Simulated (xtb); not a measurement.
# GFN0-xTB run of MgH2SO (SMILES [OH][Mg][SH])

Aim: the electronic atomisation energy of MgH2SO at GFN0-xTB, from 5 runs. 

Program for the calculation: xtb 6.7.1.

13 further runs of the same task are left out: 13 set aside as unsound or not needed.

### 1 The molecule

The species is MgH2SO (5 atoms), meant as a singlet with charge 0. SMILES: `[OH][Mg][SH]`. The shape is that of a PBE0-D4/def2-TZVP optimisation.

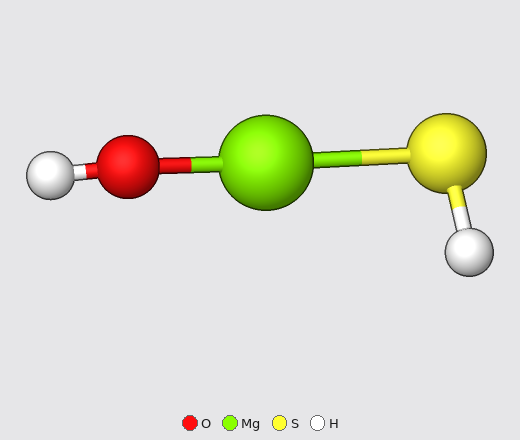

Viewed from a chosen angle; oxygen red, magnesium green, sulfur yellow, hydrogen white.

### 2 Energy and forces at GFN0-xTB

Contents of in.coord:

```
$coord angs
    -1.2170000    -1.2888000     0.4069000  O
    -0.2013000     0.0316000    -0.1506000  Mg
     1.0774000     1.7937000    -0.8408000  S
    -1.6674000    -2.1155000     0.5099000  H
     2.0582000     1.5053000     0.0332000  H
$end
```

Command:

```bash
$ xtb in.coord --gfn 0 --grad -c 0 > run.log 2> xtb.err
```

Log:

```text
* xtb version 6.7.1
[...]
          :  # basis functions                  28          :
[...]
          :  # electrons                        16          :
[...]
 Zeroth order Hamiltonian       ...        0 min,  0.000 sec ( 18.585%)
[...]
         ::                     SUMMARY                     ::
         :::::::::::::::::::::::::::::::::::::::::::::::::::::
         :: total energy              -8.400674348917 Eh    ::
         :: gradient norm              0.023619902073 Eh/a0 ::
         :: HOMO-LUMO gap              4.619487315043 eV    ::
         ::.................................................::
         :: H0 energy                 -8.366198631289 Eh    ::
         :: repulsion energy           0.037352761918 Eh    ::
         :: electrostat energy        -0.071143578722 Eh    ::
         :: -> Gsolv                   0.000000000000 Eh    ::
         ::    -> Gsasa                0.000000000000 Eh    ::
         ::    -> Gshift               0.000000000000 Eh    ::
         :: dispersion energy         -0.000684900824 Eh    ::
         :: short-range corr.          0.000000000000 Eh    ::
         :: add. restraining           0.000000000000 Eh    ::
         :: total charge               0.000000000000 e     ::
         :::::::::::::::::::::::::::::::::::::::::::::::::::::
[...]
         8        2.0000           -0.4164077             -11.3310 (HOMO)
         9                         -0.2466447              -6.7115 (LUMO)
[...]
     #   Z          covCN         q      C6AA      α(0)
     1   8          1.506    -0.628    25.794     6.861
     2  12          1.503     0.345    98.942    24.814
     3  16          1.724    -0.131   143.936    20.229
     4   1          0.808     0.342     0.607     1.224
     5   1          0.923     0.072     2.065     2.247
[...]
     #   Z sym  total        # sym  WBO       # sym  WBO       # sym  WBO
 ---------------------------------------------------------------------------
     1   8      1.528 --     4      0.980     2      0.546
     2  12      0.781 --     1      0.546     3      0.213
     3  16      1.188 --     5      0.971     2      0.213
     4   1      0.982 --     1      0.980
     5   1      0.991 --     3      0.971
 ---------------------------------------------------------------------------
[...]
          | TOTAL ENERGY               -8.400674348917 Eh   |
          | GRADIENT NORM               0.023619902073 Eh/α |
          | HOMO-LUMO GAP               4.619487315043 eV   |
           -------------------------------------------------
[...]
```

Standard error:

```text
normal termination of xtb
```

Wall time 0.017 s (1 thread of Arm Neoverse V2, shared host).

### 3 The H atom: the energy at GFN0-xTB

Contents of detailed.inp:

```
$chrg 0
$spin 1
$end
```

Contents of mol.coord:

```
$coord
      0.000000000000      0.000000000000      0.000000000000  h
$end
```

Run the same way, it converges to -0.43814 Eh (log not shown).

### 4 The Mg atom: a single-point energy at GFN0-xTB

Contents of coord:

```
$coord angs
     0.0000000     0.0000000     0.0000000  Mg
$end
```

Run the same way, it converges to -0.65411 Eh (log not shown).

### 5 The O atom: the energy at GFN0-xTB

Contents of mol.coord:

```
$coord
      0.000000000000      0.000000000000      0.000000000000  o
$end
```

Run the same way, it converges to -3.06034 Eh (log not shown).

### 6 The S atom: a single-point energy at GFN0-xTB

Contents of struc.tmol:

```
$coord
      0.000000000000      0.000000000000      0.000000000000  s
$end
```

Run the same way, it converges to -3.12779 Eh (log not shown).

### 7 What came out

Level: GFN0-xTB.

| quantity | value |
| --- | --- |
| molecule: total energy | -8.40067 Eh |
| molecule: dipole moment | 3.80 D |
| molecule: HOMO energy | -11.33 eV |
| molecule: LUMO energy | -6.71 eV |
| molecule: HOMO–LUMO gap | 4.62 eV |
| molecule: dispersion energy | -1.80 kJ/mol |
| molecule: largest force on an atom | 0.742 eV/Å |
| molecule: mean polarisability (D4 model) | 55.4 bohr³ |
| H atom: total energy | -0.43814 Eh |
| H atom: dipole moment | 0.00 D |
| H atom: HOMO energy (partly filled) | -11.92 eV |
| H atom: mean polarisability (D4 model) | 5.0 bohr³ |
| Mg atom: total energy | -0.65411 Eh |
| Mg atom: dipole moment | 0.00 D |
| Mg atom: HOMO energy | -8.90 eV |
| Mg atom: LUMO energy | -3.39 eV |
| Mg atom: HOMO–LUMO gap | 5.51 eV |
| Mg atom: mean polarisability (D4 model) | 75.6 bohr³ |
| O atom: total energy | -3.06034 Eh |
| O atom: dipole moment | 0.00 D |
| O atom: HOMO energy (partly filled) | -11.84 eV |
| O atom: mean polarisability (D4 model) | 5.2 bohr³ |
| S atom: total energy | -3.12779 Eh |
| S atom: dipole moment | 0.00 D |
| S atom: HOMO energy (partly filled) | -11.19 eV |
| S atom: LUMO energy | -0.84 eV |
| electronic atomisation energy | 18.562 eV |

**Reading.** The method runs without spin polarisation, so open shells lack the exchange term that lowers high spin: such energies come out too high. The largest force (molecule) is 0.74 eV/Å: the shape isn't a stationary point for this species at this level. Taking the molecule apart into free atoms costs 18.56 eV (428 kcal/mol), before zero-point energy and without spin-orbit coupling. Tight-binding and semi-empirical models aren't fitted to free atoms, so this value can be far from the true one.
